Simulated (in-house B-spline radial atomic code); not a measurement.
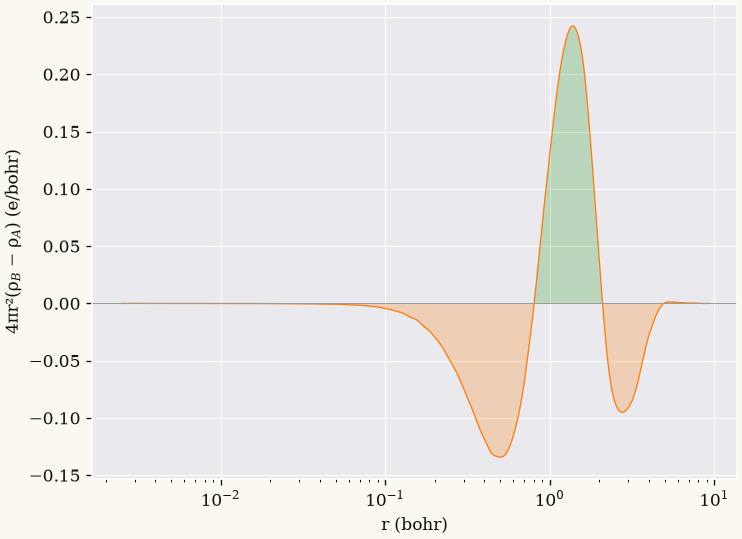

O³⁺ (Z = 8, 5 electrons) was computed in two configurations: [He] 2s2 3d1 (high spin); [He] 2s2 3p1 (high spin). Computed with an in-house B-spline radial code: non-relativistic M06-L, spin-polarised, spherical fractional occupations, point nucleus, basis-set limit.

The plot shows the radial density of run B less that of run A; on the logarithmic r axis, areas aren't charges.

**Assign A and B and describe the change of the density.**

A is [He] 2s2 3p1 (high spin); B is [He] 2s2 3d1 (high spin). B holds 0.20 electrons more than A where the difference is positive (most at r = 1.4 bohr) and 0.20 electrons fewer where it is negative (most at r = 0.50 bohr), with no net change. The energy of B less that of A is 4.20 eV.

Timing: of two timed runs behind this, the shorter took 0.06 s of wall time and the longer 0.09 s, on one thread (processor not recorded).
